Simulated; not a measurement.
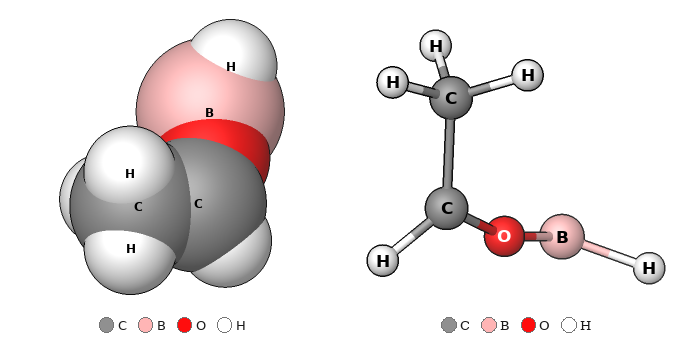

Figure made from data computed with an electronic-structure code.

Both panels show the same species.

Identify the structure.

It has 9 atoms: 2 carbon, 5 hydrogen, 1 boron and 1 oxygen (C2H5BO). Coordination, clear cases only: 1 C tetrahedral; 1 B bent.

Timing: a run of the PBE0-D4/def2-TZVP calculation behind this (9 atoms in its input) took 32 s on 2 threads of Intel Xeon Platinum 8223CL. The host was shared with other jobs. The program was a development build.
